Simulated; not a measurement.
# K2NiPd2O2F4: two electronic states of one cell

Aim: solve K2NiPd2O2F4 (a stack of two films) from each of its saved states, at one geometry and mesh, and see which is lowest and how they differ.

Program: an electronic-structure code. Level of theory: DFT, r2SCAN, plane waves, PAW. These are calculated values, not measurements.

## 1. The cell

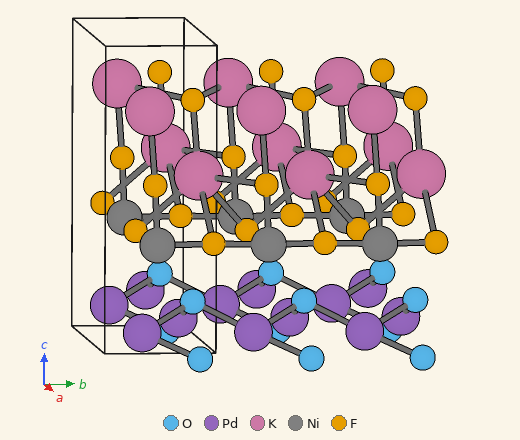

The structure slightly off an axis: oxygen blue, palladium purple, potassium pink, nickel grey, fluorine amber. 2×3×1 cells are drawn.

Cell: a = 4.897 Å, b = 3.430 Å, c = 9.418 Å, α = 91.81°, β = 89.00°, γ = 90.96°. Nearest neighbours (Å) of the first eight atoms: O1: 3 Pd at 1.71 to 2.21, 1 K at 2.45; O2: 3 Pd at 1.67 to 2.06; Pd3: 2 O at 1.67 to 1.71; Pd4: 4 O at 1.98 to 2.21; K5: 3 F at 2.28 to 2.52; K6: 2 F at 2.30 to 2.71, 1 O at 2.45, 1 Pd at 2.59; Ni7: 5 F at 1.69 to 2.49; F8: 2 K at 2.32 to 2.52, 2 Ni at 2.42 to 2.49.

Coordinates:

```
O Pd K Ni F
1.0
     4.89673   -0.04097    0.04253
    -0.02847    3.42897   -0.05396
     0.08116   -0.14819    9.41654
O Pd K Ni F
2 2 2 1 4
Direct
  0.89675 0.59188 0.06190
  0.51599 0.63631 0.21511
  0.21580 0.59713 0.13426
  0.68647 0.13275 0.12978
  0.28062 0.75513 0.60299
  0.76704 0.17160 0.85754
  0.76150 0.24503 0.42099
  0.25324 0.19807 0.42235
  0.75116 0.75140 0.42419
  0.21525 0.71944 0.84274
  0.74938 0.22600 0.61490
```

The states: A, no atom with a moment over 0.3 μB (no spin polarisation); B, Ni7 up (collinear spin). Each run reads its own saved solution as saved_state.

## 2. State A: the run

File input.yaml:

```yaml
crystal:
  lattice:
    - [4.896735, -0.040974, 0.042529]
    - [-0.02847, 3.42897, -0.053959]
    - [0.081157, -0.14819, 9.416541]
  atoms:
    - { symbol: O, position: [0.896755, 0.591879, 0.061903] }
    - { symbol: O, position: [0.515992, 0.636307, 0.215106] }
    - { symbol: Pd, position: [0.215804, 0.597125, 0.134258] }
    - { symbol: Pd, position: [0.686474, 0.132747, 0.129775] }
    - { symbol: K, position: [0.280617, 0.755128, 0.602988] }
    - { symbol: K, position: [0.767035, 0.1716, 0.857544] }
    - { symbol: Ni, position: [0.761497, 0.245027, 0.420991] }
    - { symbol: F, position: [0.253242, 0.198066, 0.422354] }
    - { symbol: F, position: [0.751155, 0.751405, 0.424189] }
    - { symbol: F, position: [0.215249, 0.719436, 0.842736] }
    - { symbol: F, position: [0.749383, 0.225998, 0.614898] }
kpoints:
  mp_grid: { grid: [4, 5, 2], shift: [0.0, 0.0, 0.0] }
magnetization:
  spin_polarized: false
scf:
  occupations: { method: fermi_dirac, width: 0.0155 }
  lower_state_search: "off"
  max_iter: 200
hamiltonian:
  pseudopotentials: { kind: paw }
  xc: r2scan
basis:
  ecutwfc: 500
  fft_grid_basis: typed
output:
  forces: true
  stress: true
  eigenvalues: true
  populations: true
  elf: true
  write_potential: true
  volumetric_format: npy
  dos:
    e_range: [-12, 8]
    de: 0.05
    projected: { site_lists: { F: [F], K: [K], Ni: [Ni], O: [O], Pd: [Pd] } }
checkpoint:
  read: saved_state
```

What it wrote (excerpt; [...] marks lines left out):

```text
Warning: RAYON_NUM_THREADS=2 ignored (pool sized by the plan → 2); use --threads N
[...]
Pseudopotentials: kind: paw
Pseudopotential: O, paw, valence charge 6, recommended cutoff 500 eV (meta_gga), O.paw
Pseudopotential: Pd, paw, valence charge 18, recommended cutoff 500 eV (meta_gga), Pd.paw
Pseudopotential: K, paw, valence charge 9, recommended cutoff 500 eV (meta_gga), K.paw
Pseudopotential: Ni, paw, valence charge 18, recommended cutoff 500 eV (meta_gga), Ni.paw
Pseudopotential: F, paw, valence charge 7, recommended cutoff 500 eV (meta_gga), F.paw
Functional definition: r2SCAN
[...]
Crystal: 11 atoms, lattice volume = 158.049 Å³
Basis set: ecut = 500 eV, 4005 PW (Γ), exchange–correlation on 144×108×288 points (64 copies of the dense FFT grid, shifted against one another)
Bands: 68, of which v1, the nominal top of the filled ones, is band 56 counted from 1 (55 counted from 0)
Symmetry: 1 space group operations
Space group: P1 (ITA 1), of the structure as read, at distance tolerance 5.4e-5 Å
k-points: 22 of 40 (time reversal used)
[...]
SCF iter   1: F=-27273.835811 eV  HF=-27273.712968 eV  |F-HF|=1.23e-1  |Δ(HF+E_count)|=         —  Δρ=5.57e-3  dr2=1.17e-2  dr2_τ=9.50e-3  ethr=1.02e-5  ⟨swp⟩=3.1  Hψ=9312  notcnv=0
[...]
SCF iter   7: F=-27273.846768 eV  HF=-27273.846768 eV  |F-HF|=4.80e-8  |Δ(HF+E_count)|=   4.75e-8  Δρ=7.07e-6  dr2=6.45e-8  dr2_τ=4.02e-9  ethr=8.93e-11  ⟨swp⟩=7.1  Hψ=10074  notcnv=0
[...]
SCF converged after 7 iterations
Free energy (F): -27273.846768 eV
[...]
E sigma→0 (E₀):  -27273.845256 eV
Entropy (-TS):   -0.003023 eV (-0.275 meV/atom)
Fermi energy:    7.381053 eV
[...]
--- Forces (eV/Å), atoms counted from 1 ---
  atom   1  O     -5.56930503     0.92247643    -3.01439283
  atom   2  O      5.99685345     0.16895474     2.86156782
  atom   3  Pd    -1.91059247    -0.09244593    -0.69996509
  atom   4  Pd     0.69071642    -0.84425653     2.81417046
  atom   5  K      0.02344397    -0.42753506    -0.41221506
  atom   6  K      0.24793486    -0.34910700    -1.28340744
  atom   7  Ni     0.25087250     0.64629409    -0.81002870
  atom   8  F     -0.31478135     0.63821878    -0.75040865
[...]
--- Stress (GPa, compression-positive) ---
       17.966448       2.230116       7.929570
        2.230131       8.490088      -0.179021
        7.929566      -0.179033      18.300251
  P = ⅓ Tr σ = 14.9189 GPa (149.189 kbar)
--- Band table (eV; the first three rows and the last of 22) ---
[...]
--- Löwdin populations: 11 sites ---
  site symbol       q [e]
     0      O      6.8807
     1      O      6.7385
     2     Pd     16.6583
     3     Pd     16.8503
     4      K      8.1759
     5      K      8.3184
     6     Ni     16.8839
     7      F      7.7067
     8      F      7.5052
     9      F      7.7824
    10      F      7.6516
  spilling = 0.007572 (of n_electrons = 112.000000)
```

It took 48 s on 2 threads of an Arm CPU, shared host; peak memory 0.78 GiB.

## 3. What state A looks like

Counts of states in windows (eV from the Fermi level; tetrahedra), total and projected:

```csv
from,to,total,F p,Ni d,O p,Pd d
-8.0,-7.0,4.21,0.92,0.10,1.72,1.35
-7.0,-6.0,4.33,2.06,0.34,1.11,0.68
-6.0,-5.0,4.89,2.17,0.34,1.44,0.70
-5.0,-4.0,5.20,2.49,0.26,1.24,1.03
-4.0,-3.0,8.47,3.80,0.29,0.59,3.48
-3.0,-2.0,14.17,7.28,0.18,0.61,5.70
-2.0,-1.0,7.57,1.94,2.32,0.86,2.20
-1.0,0.0,7.34,0.81,4.13,0.83,1.21
0.0,1.0,4.27,0.39,1.20,1.03,1.22
1.0,2.0,1.92,0.16,0.37,0.60,0.64
2.0,3.0,0.15,0.00,0.00,0.07,0.07
3.0,4.0,0.02,0.00,0.00,0.00,0.00
4.0,5.0,1.97,0.06,0.04,0.10,0.12
```

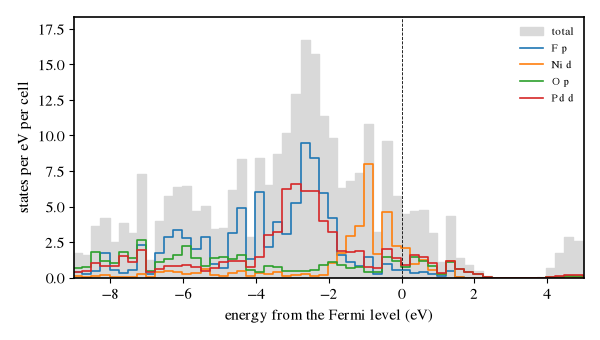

Total and projected density of states, in bins of 0.25 eV.

By element, from the tables in the log (a charge is positive for electrons lost): Löwdin charges also hold the electrons that the projection spills.

```
element  atoms  Löwdin charge (e)
      O      2     -0.88 to -0.74
     Pd      2     +1.15 to +1.34
      K      2     +0.68 to +0.82
     Ni      1              +1.12
      F      4     -0.78 to -0.51
```

Löwdin charges rest on a small set of atomic orbitals that misses 0.8 % of the electrons, so they need not add up to the cell's charge and can differ from Bader's even in sign.

## 4. Run from state B

File input.yaml:

```yaml
crystal:
  lattice:
    - [4.896735, -0.040974, 0.042529]
    - [-0.02847, 3.42897, -0.053959]
    - [0.081157, -0.14819, 9.416541]
  atoms:
    - { symbol: O, position: [0.896755, 0.591879, 0.061903], spin: 0.0 }
    - { symbol: O, position: [0.515992, 0.636307, 0.215106], spin: 0.0 }
    - { symbol: Pd, position: [0.215804, 0.597125, 0.134258], spin: 1.0 }
    - { symbol: Pd, position: [0.686474, 0.132747, 0.129775], spin: 1.0 }
    - { symbol: K, position: [0.280617, 0.755128, 0.602988], spin: 0.0 }
    - { symbol: K, position: [0.767035, 0.1716, 0.857544], spin: 0.0 }
    - { symbol: Ni, position: [0.761497, 0.245027, 0.420991], spin: 2.0 }
    - { symbol: F, position: [0.253242, 0.198066, 0.422354], spin: 0.0 }
    - { symbol: F, position: [0.751155, 0.751405, 0.424189], spin: 0.0 }
    - { symbol: F, position: [0.215249, 0.719436, 0.842736], spin: 0.0 }
    - { symbol: F, position: [0.749383, 0.225998, 0.614898], spin: 0.0 }
kpoints:
  mp_grid: { grid: [4, 5, 2], shift: [0.0, 0.0, 0.0] }
magnetization:
  spin_polarized: true
scf:
  occupations: { method: fermi_dirac, width: 0.0155 }
  lower_state_search: "off"
  max_iter: 200
hamiltonian:
  pseudopotentials: { kind: paw }
  xc: r2scan
basis:
  ecutwfc: 500
  fft_grid_basis: typed
output:
  forces: true
  stress: true
  eigenvalues: true
  populations: true
  elf: true
  write_potential: true
  volumetric_format: npy
  dos:
    e_range: [-12, 8]
    de: 0.05
    projected: { site_lists: { F: [F], K: [K], Ni: [Ni], O: [O], Pd: [Pd] } }
checkpoint:
  read: saved_state
```

What it wrote (excerpt; [...] marks lines left out):

```text
Warning: RAYON_NUM_THREADS=2 ignored (pool sized by the plan → 2); use --threads N
[...]
[... 7 set-up lines as earlier in the session ...]
[...]
Crystal: 11 atoms, lattice volume = 158.049 Å³
Basis set: ecut = 500 eV, 4005 PW (Γ), exchange–correlation on 144×108×288 points (64 copies of the dense FFT grid, shifted against one another)
Bands: 70, of which v1, the nominal top of the filled ones, is band 56 counted from 1 (55 counted from 0)
[...]
  atom   4  Pd     0.58816224    -0.96429911     2.41527257
  atom   5  K      0.02303374    -0.41984704    -0.30946828
  atom   6  K      0.24548970    -0.34768723    -1.35986341
  atom   7  Ni     0.39802794     1.05105804    -1.01647526
  atom   8  F     -0.36246594     0.62891336    -0.72913647
[...]
--- Stress (GPa, compression-positive) ---
       17.215792       2.319436       8.189160
        2.319420      12.732628      -0.151812
        8.189204      -0.151827      21.233632
  P = ⅓ Tr σ = 17.0607 GPa (170.607 kbar)
--- Band table (eV; the first three rows and the last of 44) ---
[...]
--- Löwdin populations: 11 sites ---
  site symbol       q [e]    m [muB]
     0      O      6.8770    -0.0528
     1      O      6.7440    -0.0689
     2     Pd     16.6516    -0.0953
     3     Pd     16.8617     0.0634
     4      K      8.1758     0.0013
     5      K      8.3213     0.0072
     6     Ni     16.6996     1.6521
     7      F      7.7363     0.0736
     8      F      7.5938     0.0724
     9      F      7.7803     0.0099
    10      F      7.7010     0.1043
  spilling = 0.007656 (of n_electrons = 112.000000)
```

Run time: 2.7 min. Hardware: 2 threads of an Arm CPU, shared host; peak memory 0.96 GiB.

## 5. What state B looks like

States per cell by energy window, from dos.tsv and pdos.tsv (tetrahedra; eV from the Fermi level):

| from | to | total | up | down | F p | Ni d | O p | Pd d |
| --- | --- | --- | --- | --- | --- | --- | --- | --- |
| -8.0 | -7.0 | 3.91 | 1.70 | 2.21 | 0.71 | 0.10 | 1.65 | 1.31 |
| -7.0 | -6.0 | 4.46 | 2.50 | 1.97 | 1.96 | 0.45 | 1.19 | 0.72 |
| -6.0 | -5.0 | 4.62 | 2.47 | 2.15 | 1.86 | 0.45 | 1.41 | 0.69 |
| -5.0 | -4.0 | 6.41 | 3.26 | 3.15 | 2.85 | 0.87 | 1.29 | 1.12 |
| -4.0 | -3.0 | 8.47 | 4.29 | 4.20 | 3.64 | 0.51 | 0.58 | 3.47 |
| -3.0 | -2.0 | 15.90 | 8.86 | 7.04 | 7.58 | 1.76 | 0.57 | 5.54 |
| -2.0 | -1.0 | 9.11 | 4.41 | 4.71 | 2.81 | 2.79 | 0.89 | 2.34 |
| -1.0 | 0.0 | 3.85 | 1.65 | 2.19 | 0.52 | 0.97 | 0.85 | 1.20 |
| 0.0 | 1.0 | 2.13 | 1.09 | 1.04 | 0.07 | 0.04 | 0.83 | 0.95 |
| 1.0 | 2.0 | 2.83 | 0.92 | 1.91 | 0.13 | 0.97 | 0.71 | 0.79 |
| 2.0 | 3.0 | 1.07 | 0.08 | 1.00 | 0.12 | 0.51 | 0.14 | 0.15 |
| 3.0 | 4.0 | 0.07 | 0.07 | 0.00 | 0.00 | 0.00 | 0.00 | 0.00 |
| 4.0 | 5.0 | 1.78 | 0.96 | 0.83 | 0.06 | 0.07 | 0.09 | 0.11 |

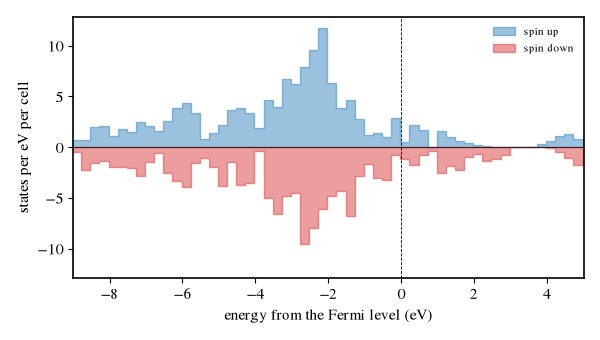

Density of states by spin, in bins of 0.25 eV.

Gathered by element (positive charge: electrons given up): Löwdin charges also hold the electrons that the projection spills.

| element | atoms | Löwdin charge (e) | sphere moment, size (μB) |
| --- | --- | --- | --- |
| O | 2 | -0.88 to -0.75 | 0.05 to 0.06 |
| Pd | 2 | +1.14 to +1.35 | 0.07 to 0.10 |
| K | 2 | +0.68 to +0.82 | 0.00 |
| Ni | 1 | +1.30 | 1.49 |
| F | 4 | -0.78 to -0.59 | 0.01 to 0.08 |

Löwdin charges rest on a small set of atomic orbitals that misses 0.8 % of the electrons, so they need not add up to the cell's charge and can differ from Bader's even in sign.

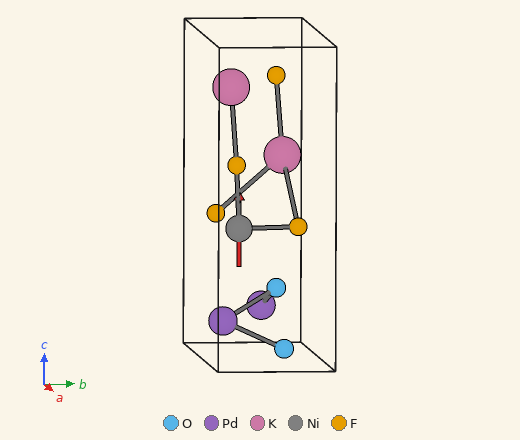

Site moments over 0.3 μB, as arrows (short ones can be hidden in their spheres; values hang on how the density is shared out, so they can differ from the log's spheres): up red, down blue; without spin-orbit coupling their axis is free, so they are drawn up the page.

## 6. Results

| state | free energy (meV/atom) | largest site moment (μB) | size of the net moment (μB/cell) | gap (eV) | pressure (GPa) | largest force (eV/Å) | SCF cycles |
| --- | --- | --- | --- | --- | --- | --- | --- |
| A | 77.4 | – | – | metal | 14.9 | 6.65 | 7 |
| B | 0.0 | 1.49 | 1.80 | metal | 17.1 | 6.68 | 17 |

What this shows: State B lies lowest, 77.4 meV per atom under state A. The atoms are far from rest (forces to 6.7 eV/Å), so order and character hold for this geometry alone. At the same volume their pressures differ by 2.1 GPa, the state with the larger moments having the higher pressure, so it wants the larger volume. Not all runs allow spin: where it is off, the gap in energy is mostly the cost of forbidding moments, not two ends of one search.

Limits of this run: a 3d oxide or halide that comes out metallic without a U or exact exchange, which may be an insulator in nature; the k mesh is coarse for a cell without a gap.
